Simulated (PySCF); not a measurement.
# C₃H₃BCl₂: core binding energies at several levels of theory, part 2 of 4

PySCF 2.14.0. Atoms count from 0.

## 5. X-ray photoelectron lines: PBE0, X2C

The job: settings as JSON, then the geometry in Å.

```
{"job": {"kind": "xps", "xc": "PBE0"}, "charge": 0, "multiplicity": 1}
C      1.736002     0.536902    -0.286900
C      0.704218     0.158801     0.222666
C     -0.572545    -0.279943     0.769301
B     -1.659120     0.072842    -0.319244
Cl    -2.344978     1.677126    -0.396309
Cl    -2.169978    -1.120296    -1.489139
H      2.655859     0.868068    -0.732019
H     -0.782269     0.247563     1.714209
H     -0.548017    -1.362493     0.971279
```

Method: delta-SCF UKS PBE0, pcX-2 on the ionised atom, pcseg-1 elsewhere, spin-free X2C.

Log:

```text
ground state, core basis on atom 0 (C), 138 functions
  cycle   1  E = -1063.38738143  |g| = 4.06e-01
  cycle   2  E = -1063.36832470  |g| = 4.84e-01
  cycle   3  E = -1063.42837935  |g| = 1.36e-01
  cycle   4  E = -1063.43278220  |g| = 4.80e-02
  cycle   5  E = -1063.43331698  |g| = 1.28e-02
  cycle   6  E = -1063.43335844  |g| = 2.35e-03
  cycle   7  E = -1063.43335991  |g| = 4.37e-04
  E(ground) = -1063.43295479 Eh
hole in C 1s of atom 0
  cycle   1  E = -1052.20607785  |g| = 1.51e+00
  cycle   2  E = -1051.47686312  |g| = 1.80e+00
  cycle   3  E = -1052.68262125  |g| = 5.00e-01
  cycle   4  E = -1052.75198691  |g| = 2.06e-01
  cycle   5  E = -1052.76965383  |g| = 9.22e-02
  cycle   6  E = -1052.77360252  |g| = 1.93e-02
  cycle   7  E = -1052.77382256  |g| = 8.07e-03
  cycle   8  E = -1052.77392115  |g| = 4.27e-03
  cycle   9  E = -1052.77396441  |g| = 2.55e-03
  cycle  10  E = -1052.77398424  |g| = 1.53e-03
  cycle  11  E = -1052.77398560  |g| = 4.11e-04
  E(ion) = -1052.77354342 Eh   <S^2> = 0.7938   hole on atom = 1.000   binding energy = 290.057 eV
ground state, core basis on atom 1 (C), 138 functions
  cycle   1  E = -1063.43454867  |g| = 6.19e-02
  cycle   2  E = -1063.43405497  |g| = 5.04e-02
  cycle   3  E = -1063.43419111  |g| = 4.45e-02
  cycle   4  E = -1063.43468355  |g| = 2.04e-03
  cycle   5  E = -1063.43468468  |g| = 2.21e-04
  E(ground) = -1063.43431530 Eh
hole in C 1s of atom 1
  cycle   1  E = -1052.19100841  |g| = 1.52e+00
  cycle   2  E = -1051.42659630  |g| = 1.86e+00
  cycle   3  E = -1052.54108178  |g| = 6.84e-01
  cycle   4  E = -1052.71331024  |g| = 2.59e-01
  cycle   5  E = -1052.74866456  |g| = 5.31e-02
  cycle   6  E = -1052.75027030  |g| = 1.63e-02
  cycle   7  E = -1052.75051678  |g| = 7.90e-03
  cycle   8  E = -1052.75064672  |g| = 5.03e-03
  cycle   9  E = -1052.75075823  |g| = 2.60e-03
  cycle  10  E = -1052.75078136  |g| = 6.33e-04
  cycle  11  E = -1052.75078243  |g| = 2.14e-04
  E(ion) = -1052.75039320 Eh   <S^2> = 0.8085   hole on atom = 1.000   binding energy = 290.724 eV
ground state, core basis on atom 2 (C), 138 functions
  cycle   1  E = -1063.42946629  |g| = 5.83e-02
  cycle   2  E = -1063.42944189  |g| = 1.69e-02
  cycle   3  E = -1063.42938976  |g| = 2.22e-02
  cycle   4  E = -1063.42950044  |g| = 5.73e-03
  cycle   5  E = -1063.42950962  |g| = 3.84e-04
  E(ground) = -1063.42926371 Eh
hole in C 1s of atom 2
  cycle   1  E = -1052.17330331  |g| = 1.52e+00
  cycle   2  E = -1051.64036127  |g| = 1.69e+00
  cycle   3  E = -1052.59232279  |g| = 5.20e-01
  cycle   4  E = -1052.65894922  |g| = 3.70e-01
  cycle   5  E = -1052.72764103  |g| = 4.94e-02
  cycle   6  E = -1052.72868082  |g| = 1.93e-02
  cycle   7  E = -1052.72888288  |g| = 4.12e-03
  cycle   8  E = -1052.72889428  |g| = 1.35e-03
  cycle   9  E = -1052.72889805  |g| = 5.36e-04
  cycle  10  E = -1052.72889789  |g| = 2.53e-04
  E(ion) = -1052.72867921 Eh   <S^2> = 0.7619   hole on atom = 1.000   binding energy = 291.178 eV
ground state, core basis on atom 3 (B), 138 functions
  cycle   1  E = -1063.42766924  |g| = 5.24e-02
  cycle   2  E = -1063.42753724  |g| = 3.62e-02
  cycle   3  E = -1063.42782656  |g| = 1.67e-02
  cycle   4  E = -1063.42790159  |g| = 2.53e-03
  cycle   5  E = -1063.42790489  |g| = 1.70e-04
  E(ground) = -1063.42776254 Eh
hole in B 1s of atom 3
  cycle   1  E = -1055.71553194  |g| = 1.18e+00
  cycle   2  E = -1053.47500786  |g| = 2.19e+00
  cycle   3  E = -1056.00059229  |g| = 4.73e-01
  cycle   4  E = -1056.11870279  |g| = 2.13e-01
  cycle   5  E = -1056.13186309  |g| = 1.55e-01
  cycle   6  E = -1056.14380376  |g| = 3.89e-02
  cycle   7  E = -1056.14459584  |g| = 9.65e-03
  cycle   8  E = -1056.14468445  |g| = 3.64e-03
  cycle   9  E = -1056.14471973  |g| = 2.19e-03
  cycle  10  E = -1056.14473950  |g| = 1.33e-03
  cycle  11  E = -1056.14474953  |g| = 7.30e-04
  cycle  12  E = -1056.14474983  |g| = 4.27e-04
  E(ion) = -1056.14462410 Eh   <S^2> = 0.8044   hole on atom = 1.000   binding energy = 198.184 eV
ground state, core basis on atom 4 (Cl), 149 functions
  cycle   1  E = -1063.61565652  |g| = 3.24e-01
  cycle   2  E = -1063.61579008  |g| = 3.09e-02
  cycle   3  E = -1063.61580275  |g| = 1.85e-02
  cycle   4  E = -1063.61584155  |g| = 7.41e-03
  cycle   5  E = -1063.61585423  |g| = 2.30e-03
  cycle   6  E = -1063.61585521  |g| = 3.35e-04
  E(ground) = -1063.61535375 Eh
hole in Cl 1s of atom 4
  cycle   1  E = -958.50962463  |g| = 5.51e+00
  cycle   2  E = -959.11255943  |g| = 2.01e+00
  cycle   3  E = -959.58779562  |g| = 6.03e-01
  cycle   4  E = -959.70919934  |g| = 2.82e-01
  cycle   5  E = -959.74394994  |g| = 1.49e-01
  cycle   6  E = -959.75447015  |g| = 3.77e-02
  cycle   7  E = -959.75519631  |g| = 8.64e-03
  cycle   8  E = -959.75523374  |g| = 2.42e-03
  cycle   9  E = -959.75523679  |g| = 2.47e-04
  E(ion) = -959.75459146 Eh   <S^2> = 0.7512   hole on atom = 1.000   binding energy = 2826.195 eV
hole in Cl 2p of atom 4
  cycle   1  E = -1055.56027738  |g| = 1.66e+00
  cycle   2  E = -1055.66605149  |g| = 1.12e+00
  cycle   3  E = -1055.98567751  |g| = 2.34e-01
  cycle   4  E = -1056.00605599  |g| = 1.55e-01
  cycle   5  E = -1056.01735823  |g| = 6.48e-02
  cycle   6  E = -1056.01940264  |g| = 1.63e-02
  cycle   7  E = -1056.01953206  |g| = 2.94e-03
  cycle   8  E = -1056.01953604  |g| = 5.31e-04
  cycle   9  E = -1056.01953614  |g| = 2.00e-04
  E(ion) = -1056.01897613 Eh   <S^2> = 0.7522   hole on atom = 1.001   binding energy = 206.708 eV
  2p3/2 = 206.068 eV   2p1/2 = 207.714 eV
```

Wall time 41 s (1 thread of Arm Neoverse V1, shared host); peak memory 0.62 GiB.

The holes in one table. −ε is the ground-state orbital energy:

```
       hole  stands for                      environment  ΔSCF (eV; 2p as the shell's mean)  −ε (eV)   ⟨S²⟩
  C1s on C0          C0           terminal alkyne carbon                             290.06    278.5  0.794
  C1s on C1          C1                    alkyne carbon                             290.72    279.0  0.808
  C1s on C2          C2  propargylic sp3 CH2 bonded to B                             291.18    279.3  0.762
  B1s on B3          B3          boron bonded to C, 2 Cl                             198.18    187.8  0.804
Cl1s on Cl4    Cl4, Cl5             chlorine bonded to B                            2826.20   2777.6  0.751
Cl2p on Cl4    Cl4, Cl5             chlorine bonded to B                             206.62    198.0  0.752
```

Each hole run stands for the others of its class of like atoms.

With the spin-orbit splitting: Cl4 2p3/2 206.07, 2p1/2 207.71 eV. The table gives each 2p level as the mean over the whole 2p shell (two parts 2p3/2, one part 2p1/2), which differs a little from the single hole in the log.

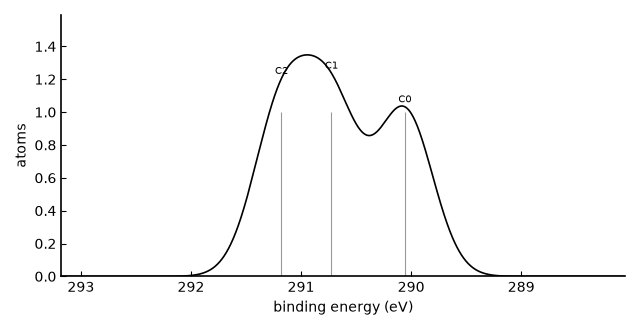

The C1s photoelectron lines, weighted by the number of atoms. Lines are broadened to a width of 0.60 eV (Gaussian).

## 6. Core-electron binding energies: PBE, X2C

Settings changed since step 5:

```diff
@@ -1,2 +1,2 @@
-{"job": {"kind": "xps", "xc": "PBE0"}, "charge": 0, "multiplicity": 1}
+{"job": {"kind": "xps", "xc": "PBE"}, "charge": 0, "multiplicity": 1}
 C      1.736002     0.536902    -0.286900
```

Level: delta-SCF UKS PBE, pcX-2 on the ionised atom, pcseg-1 elsewhere, spin-free X2C.

Log:

```text
ground state, core basis on atom 0 (C), 138 functions
  cycle   1  E = -1063.28930246  |g| = 4.84e-01
  cycle   2  E = -1063.21326535  |g| = 6.88e-01
  cycle   3  E = -1063.33693321  |g| = 2.41e-01
  cycle   4  E = -1063.35168652  |g| = 8.35e-02
  cycle   5  E = -1063.35330528  |g| = 2.52e-02
  cycle   6  E = -1063.35345455  |g| = 8.60e-03
  cycle   7  E = -1063.35347546  |g| = 1.54e-03
  cycle   8  E = -1063.35347427  |g| = 3.93e-04
  E(ground) = -1063.35288694 Eh
hole in C 1s of atom 0
  cycle   1  E = -1052.14205885  |g| = 1.52e+00
  cycle   2  E = -1048.12337702  |g| = 2.72e+00
  cycle   3  E = -1052.25096957  |g| = 8.30e-01
  cycle   4  E = -1052.35995951  |g| = 8.76e-01
  cycle   5  E = -1052.67103112  |g| = 2.80e-01
  cycle   6  E = -1052.70904239  |g| = 6.44e-02
  cycle   7  E = -1052.71087147  |g| = 3.56e-02
  cycle   8  E = -1052.71156181  |g| = 9.38e-03
  cycle   9  E = -1052.71161245  |g| = 2.94e-03
  cycle  10  E = -1052.71162051  |g| = 1.27e-03
  cycle  11  E = -1052.71162138  |g| = 4.99e-04
  E(ion) = -1052.71098105 Eh   <S^2> = 0.7767   hole on atom = 1.000   binding energy = 289.581 eV
ground state, core basis on atom 1 (C), 138 functions
  cycle   1  E = -1063.35426322  |g| = 7.73e-02
  cycle   2  E = -1063.35239255  |g| = 9.07e-02
  cycle   3  E = -1063.35267816  |g| = 8.35e-02
  cycle   4  E = -1063.35444872  |g| = 9.81e-03
  cycle   5  E = -1063.35447675  |g| = 6.16e-04
  cycle   6  E = -1063.35447893  |g| = 3.39e-04
  E(ground) = -1063.35393792 Eh
hole in C 1s of atom 1
  cycle   1  E = -1052.12716561  |g| = 1.53e+00
  cycle   2  E = -1046.18232585  |g| = 2.98e+00
  cycle   3  E = -1051.44962683  |g| = 1.18e+00
  cycle   4  E = -1052.51518238  |g| = 5.94e-01
  cycle   5  E = -1052.51967903  |g| = 5.68e-01
  cycle   6  E = -1052.68474446  |g| = 7.41e-02
  cycle   7  E = -1052.68766573  |g| = 2.99e-02
  cycle   8  E = -1052.68808529  |g| = 9.51e-03
  cycle   9  E = -1052.68812410  |g| = 5.01e-03
  cycle  10  E = -1052.68814105  |g| = 1.33e-03
  cycle  11  E = -1052.68814462  |g| = 7.33e-04
  cycle  12  E = -1052.68814526  |g| = 2.92e-04
  E(ion) = -1052.68757310 Eh   <S^2> = 0.7824   hole on atom = 1.000   binding energy = 290.247 eV
ground state, core basis on atom 2 (C), 138 functions
  cycle   1  E = -1063.34933744  |g| = 7.26e-02
  cycle   2  E = -1063.34922493  |g| = 2.59e-02
  cycle   3  E = -1063.34886730  |g| = 4.54e-02
  cycle   4  E = -1063.34932533  |g| = 1.58e-02
  cycle   5  E = -1063.34939251  |g| = 1.47e-03
  cycle   6  E = -1063.34938810  |g| = 2.05e-04
  E(ground) = -1063.34902088 Eh
hole in C 1s of atom 2
  cycle   1  E = -1052.10755142  |g| = 1.53e+00
  cycle   2  E = -1050.72749899  |g| = 2.22e+00
  cycle   3  E = -1052.29147972  |g| = 8.34e-01
  cycle   4  E = -1052.44968731  |g| = 6.34e-01
  cycle   5  E = -1052.65532455  |g| = 1.39e-01
  cycle   6  E = -1052.66281406  |g| = 6.89e-02
  cycle   7  E = -1052.66545788  |g| = 1.29e-02
  cycle   8  E = -1052.66555550  |g| = 2.68e-03
  cycle   9  E = -1052.66555861  |g| = 8.32e-04
  cycle  10  E = -1052.66556023  |g| = 2.05e-04
  E(ion) = -1052.66522041 Eh   <S^2> = 0.7598   hole on atom = 1.000   binding energy = 290.721 eV
ground state, core basis on atom 3 (B), 138 functions
  cycle   1  E = -1063.34675231  |g| = 6.30e-02
  cycle   2  E = -1063.34610905  |g| = 5.67e-02
  cycle   3  E = -1063.34672882  |g| = 3.26e-02
  cycle   4  E = -1063.34700874  |g| = 1.06e-02
  cycle   5  E = -1063.34703634  |g| = 3.68e-03
  cycle   6  E = -1063.34703848  |g| = 2.56e-04
  E(ground) = -1063.34680546 Eh
hole in B 1s of atom 3
  cycle   1  E = -1055.65377606  |g| = 1.19e+00
  cycle   2  E = -1052.44897009  |g| = 2.63e+00
  cycle   3  E = -1055.93607900  |g| = 4.86e-01
  cycle   4  E = -1055.43462704  |g| = 8.27e-01
  cycle   5  E = -1056.06221836  |g| = 1.80e-01
  cycle   6  E = -1056.07178398  |g| = 1.89e-01
  cycle   7  E = -1056.08879205  |g| = 5.55e-02
  cycle   8  E = -1056.09059674  |g| = 2.30e-02
  cycle   9  E = -1056.09088300  |g| = 5.19e-03
  cycle  10  E = -1056.09090074  |g| = 3.18e-03
  cycle  11  E = -1056.09090822  |g| = 1.92e-03
  cycle  12  E = -1056.09091114  |g| = 1.06e-03
  cycle  13  E = -1056.09091116  |g| = 3.72e-04
  E(ion) = -1056.09068876 Eh   <S^2> = 0.8188   hole on atom = 1.000   binding energy = 197.449 eV
ground state, core basis on atom 4 (Cl), 149 functions
  cycle   1  E = -1063.53715512  |g| = 4.13e-01
  cycle   2  E = -1063.53726158  |g| = 4.88e-02
  cycle   3  E = -1063.53692758  |g| = 4.94e-02
  cycle   4  E = -1063.53709644  |g| = 3.75e-02
  cycle   5  E = -1063.53745617  |g| = 7.02e-03
  cycle   6  E = -1063.53746768  |g| = 1.25e-03
  cycle   7  E = -1063.53747129  |g| = 1.42e-04
  E(ground) = -1063.53678645 Eh
hole in Cl 1s of atom 4
  cycle   1  E = -958.47664394  |g| = 5.56e+00
  cycle   2  E = -955.12071066  |g| = 3.19e+00
  cycle   3  E = -938.01193440  |g| = 3.94e+00
  cycle   4  E = -959.64614901  |g| = 3.74e-01
  cycle   5  E = -959.54198561  |g| = 5.93e-01
  cycle   6  E = -959.72584287  |g| = 1.03e-01
  cycle   7  E = -959.73126414  |g| = 5.57e-02
  cycle   8  E = -959.73258699  |g| = 3.36e-02
  cycle   9  E = -959.73317165  |g| = 7.70e-03
  cycle  10  E = -959.73320185  |g| = 1.14e-03
  cycle  11  E = -959.73320301  |g| = 3.47e-04
  E(ion) = -959.73233203 Eh   <S^2> = 0.7509   hole on atom = 1.000   binding energy = 2824.663 eV
hole in Cl 2p of atom 4
  cycle   1  E = -1055.49499052  |g| = 1.67e+00
  cycle   2  E = -1051.86255560  |g| = 2.46e+00
  cycle   3  E = -1051.76331258  |g| = 2.20e+00
  cycle   4  E = -1055.80564667  |g| = 4.68e-01
  cycle   5  E = -1055.74812166  |g| = 5.69e-01
  cycle   6  E = -1055.95273984  |g| = 1.08e-01
  cycle   7  E = -1055.95595071  |g| = 7.49e-02
  cycle   8  E = -1055.95762033  |g| = 5.10e-02
  cycle   9  E = -1055.95889907  |g| = 8.84e-03
  cycle  10  E = -1055.95894851  |g| = 1.48e-03
  cycle  11  E = -1055.95894863  |g| = 4.55e-04
  E(ion) = -1055.95819311 Eh   <S^2> = 0.7513   hole on atom = 1.001   binding energy = 206.224 eV
  2p3/2 = 205.560 eV   2p1/2 = 207.220 eV
```

It took 20 s on 1 thread of Arm Neoverse V1, shared host; peak memory 0.54 GiB.

The holes in one table. −ε is the ground-state orbital energy:

```
       hole  stands for                      environment  ΔSCF (eV; 2p as the shell's mean)  −ε (eV)   ⟨S²⟩
  C1s on C0          C0           terminal alkyne carbon                             289.58    269.2  0.777
  C1s on C1          C1                    alkyne carbon                             290.25    269.6  0.782
  C1s on C2          C2  propargylic sp3 CH2 bonded to B                             290.72    270.0  0.760
  B1s on B3          B3          boron bonded to C, 2 Cl                             197.45    180.0  0.819
Cl1s on Cl4    Cl4, Cl5             chlorine bonded to B                            2824.66   2748.9  0.751
Cl2p on Cl4    Cl4, Cl5             chlorine bonded to B                             206.11    190.7  0.751
```

Each hole run stands for the others of its class of like atoms.

With the spin-orbit splitting: Cl4 2p3/2 205.56, 2p1/2 207.22 eV. The table gives each 2p level as the mean over the whole 2p shell (two parts 2p3/2, one part 2p1/2), which differs a little from the single hole in the log.

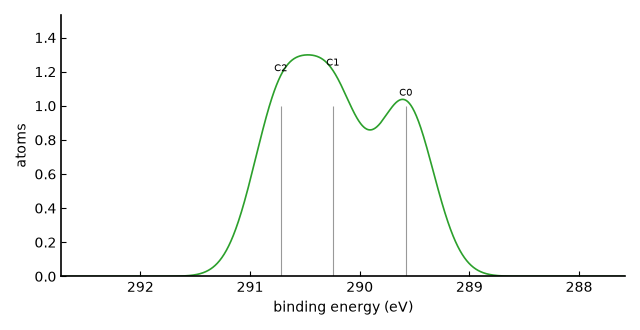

The C1s photoelectron lines, weighted by the number of atoms. Lines are broadened to a width of 0.60 eV (Gaussian).

## 7. X-ray photoelectron lines: HF, X2C

Settings changed since step 6:

```diff
@@ -1,2 +1,2 @@
-{"job": {"kind": "xps", "xc": "PBE"}, "charge": 0, "multiplicity": 1}
+{"job": {"kind": "xps", "xc": "HF"}, "charge": 0, "multiplicity": 1}
 C      1.736002     0.536902    -0.286900
```

Level: delta-SCF UKS HF, pcX-2 on the ionised atom, pcseg-1 elsewhere, spin-free X2C.

Log:

```text
ground state, core basis on atom 0 (C), 138 functions
  cycle   1  E = -1061.44313243  |g| = 5.28e-01
  cycle   2  E = -1061.52002869  |g| = 2.95e-01
  cycle   3  E = -1061.54360233  |g| = 7.40e-02
  cycle   4  E = -1061.54547310  |g| = 3.20e-02
  cycle   5  E = -1061.54574649  |g| = 4.26e-03
  cycle   6  E = -1061.54575828  |g| = 1.19e-03
  cycle   7  E = -1061.54575929  |g| = 3.54e-04
  E(ground) = -1061.54575929 Eh
hole in C 1s of atom 0
  cycle   1  E = -1050.30011525  |g| = 1.49e+00
  cycle   2  E = -1050.55833657  |g| = 9.40e-01
  cycle   3  E = -1050.84896051  |g| = 1.99e-01
  cycle   4  E = -1050.86620818  |g| = 5.51e-02
  cycle   5  E = -1050.86847909  |g| = 2.64e-02
  cycle   6  E = -1050.87056709  |g| = 2.30e-02
  cycle   7  E = -1050.87342098  |g| = 1.92e-02
  cycle   8  E = -1050.87711534  |g| = 1.22e-02
  cycle   9  E = -1050.87757071  |g| = 2.28e-03
  cycle  10  E = -1050.87757762  |g| = 1.26e-03
  cycle  11  E = -1050.87758082  |g| = 4.97e-04
  E(ion) = -1050.87758082 Eh   <S^2> = 1.1134   hole on atom = 1.000   binding energy = 290.296 eV
ground state, core basis on atom 1 (C), 138 functions
  cycle   1  E = -1061.54770864  |g| = 2.77e-02
  cycle   2  E = -1061.54778684  |g| = 9.65e-03
  cycle   3  E = -1061.54780328  |g| = 5.66e-03
  cycle   4  E = -1061.54781093  |g| = 3.52e-04
  E(ground) = -1061.54781093 Eh
hole in C 1s of atom 1
  cycle   1  E = -1050.28808788  |g| = 1.50e+00
  cycle   2  E = -1050.49450903  |g| = 9.98e-01
  cycle   3  E = -1050.82496370  |g| = 2.26e-01
  cycle   4  E = -1050.84658257  |g| = 5.38e-02
  cycle   5  E = -1050.84898894  |g| = 2.88e-02
  cycle   6  E = -1050.85104397  |g| = 2.69e-02
  cycle   7  E = -1050.85432263  |g| = 2.50e-02
  cycle   8  E = -1050.86172312  |g| = 1.70e-02
  cycle   9  E = -1050.86317479  |g| = 5.73e-03
  cycle  10  E = -1050.86302101  |g| = 6.84e-03
  cycle  11  E = -1050.86323592  |g| = 1.31e-03
  cycle  12  E = -1050.86323761  |g| = 9.02e-04
  cycle  13  E = -1050.86324054  |g| = 4.12e-04
  E(ion) = -1050.86324054 Eh   <S^2> = 1.2736   hole on atom = 1.000   binding energy = 290.742 eV
ground state, core basis on atom 2 (C), 138 functions
  cycle   1  E = -1061.54241031  |g| = 2.56e-02
  cycle   2  E = -1061.54247376  |g| = 4.72e-03
  cycle   3  E = -1061.54247886  |g| = 2.59e-03
  cycle   4  E = -1061.54248042  |g| = 5.17e-04
  cycle   5  E = -1061.54248052  |g| = 2.70e-04
  E(ground) = -1061.54248052 Eh
hole in C 1s of atom 2
  cycle   1  E = -1050.27296684  |g| = 1.50e+00
  cycle   2  E = -1050.60977673  |g| = 7.75e-01
  cycle   3  E = -1050.81422554  |g| = 1.51e-01
  cycle   4  E = -1050.82338987  |g| = 5.79e-02
  cycle   5  E = -1050.82515830  |g| = 1.62e-02
  cycle   6  E = -1050.82553434  |g| = 9.45e-03
  cycle   7  E = -1050.82574207  |g| = 4.18e-03
  cycle   8  E = -1050.82579118  |g| = 2.45e-03
  cycle   9  E = -1050.82580929  |g| = 2.21e-03
  cycle  10  E = -1050.82582887  |g| = 2.08e-03
  cycle  11  E = -1050.82589257  |g| = 1.70e-03
  cycle  12  E = -1050.82597633  |g| = 8.89e-04
  cycle  13  E = -1050.82599542  |g| = 3.56e-04
  E(ion) = -1050.82599542 Eh   <S^2> = 0.8050   hole on atom = 1.000   binding energy = 291.610 eV
ground state, core basis on atom 3 (B), 138 functions
  cycle   1  E = -1061.54157098  |g| = 3.26e-02
  cycle   2  E = -1061.54176881  |g| = 8.71e-03
  cycle   3  E = -1061.54178819  |g| = 3.48e-03
  cycle   4  E = -1061.54179181  |g| = 5.15e-04
  cycle   5  E = -1061.54179198  |g| = 2.63e-04
  E(ground) = -1061.54179198 Eh
hole in B 1s of atom 3
  cycle   1  E = -1053.80960584  |g| = 1.16e+00
  cycle   2  E = -1053.93576945  |g| = 7.88e-01
  cycle   3  E = -1054.20281988  |g| = 1.93e-01
  cycle   4  E = -1054.22204108  |g| = 3.47e-02
  cycle   5  E = -1054.22308309  |g| = 2.02e-02
  cycle   6  E = -1054.22357903  |g| = 1.06e-02
  cycle   7  E = -1054.22388218  |g| = 5.23e-03
  cycle   8  E = -1054.22397471  |g| = 2.86e-03
  cycle   9  E = -1054.22400762  |g| = 1.75e-03
  cycle  10  E = -1054.22402305  |g| = 1.22e-03
  cycle  11  E = -1054.22403189  |g| = 1.02e-03
  cycle  12  E = -1054.22403915  |g| = 9.05e-04
  cycle  13  E = -1054.22404832  |g| = 7.71e-04
  cycle  14  E = -1054.22405868  |g| = 5.84e-04
  cycle  15  E = -1054.22406589  |g| = 3.63e-04
  E(ion) = -1054.22406589 Eh   <S^2> = 0.8048   hole on atom = 1.000   binding energy = 199.125 eV
ground state, core basis on atom 4 (Cl), 149 functions
  cycle   1  E = -1061.72676023  |g| = 1.16e-01
  cycle   2  E = -1061.72696503  |g| = 9.85e-03
  cycle   3  E = -1061.72697486  |g| = 2.58e-03
  cycle   4  E = -1061.72697623  |g| = 7.40e-04
  cycle   5  E = -1061.72697654  |g| = 2.94e-04
  E(ground) = -1061.72697654 Eh
hole in Cl 1s of atom 4
  cycle   1  E = -956.50180259  |g| = 5.42e+00
  cycle   2  E = -957.60189354  |g| = 1.14e+00
  cycle   3  E = -957.71345821  |g| = 1.02e-01
  cycle   4  E = -957.71541429  |g| = 1.37e-02
  cycle   5  E = -957.71549414  |g| = 4.10e-03
  cycle   6  E = -957.71550612  |g| = 2.22e-03
  cycle   7  E = -957.71550980  |g| = 7.70e-04
  cycle   8  E = -957.71551074  |g| = 2.88e-04
  E(ion) = -957.71551074 Eh   <S^2> = 0.7526   hole on atom = 1.000   binding energy = 2830.296 eV
hole in Cl 2p of atom 4
  cycle   1  E = -1053.68205534  |g| = 1.63e+00
  cycle   2  E = -1054.08290126  |g| = 5.49e-01
  cycle   3  E = -1054.12813784  |g| = 2.94e-02
  cycle   4  E = -1054.12865238  |g| = 1.18e-02
  cycle   5  E = -1054.12875296  |g| = 6.19e-03
  cycle   6  E = -1054.12878932  |g| = 2.99e-03
  cycle   7  E = -1054.12880047  |g| = 1.07e-03
  cycle   8  E = -1054.12880233  |g| = 3.83e-04
  E(ion) = -1054.12880233 Eh   <S^2> = 0.7579   hole on atom = 1.001   binding energy = 206.757 eV
  2p3/2 = 206.202 eV   2p1/2 = 207.807 eV
```

Wall time 28 s (1 thread of Arm Neoverse V1, shared host); peak memory 0.55 GiB.

Binding energies by hole, beside the orbital energy of the ground state; the difference holds orbital relaxation and, for a density functional, its self-interaction error:

```
       hole  stands for                      environment  ΔSCF (eV; 2p as the shell's mean)  −ε (eV)   ⟨S²⟩
  C1s on C0          C0           terminal alkyne carbon                  290.30 (doubtful)    306.0  1.113
  C1s on C1          C1                    alkyne carbon                  290.74 (doubtful)    306.4  1.274
  C1s on C2          C2  propargylic sp3 CH2 bonded to B                             291.61    306.7  0.805
  B1s on B3          B3          boron bonded to C, 2 Cl                             199.13    210.4  0.805
Cl1s on Cl4    Cl4, Cl5             chlorine bonded to B                            2830.30   2863.3  0.753
Cl2p on Cl4    Cl4, Cl5             chlorine bonded to B                             206.74    218.9  0.758
```

Each hole run stands for the others of its class of like atoms.

Doubtful: the ion did not converge, its hole moved, or its ⟨S²⟩ is well above 0.75.

With the spin-orbit splitting: Cl4 2p3/2 206.20, 2p1/2 207.81 eV. The table gives each 2p level as the mean over the whole 2p shell (two parts 2p3/2, one part 2p1/2), which differs a little from the single hole in the log.

(Part 2 of 4 ends here.)
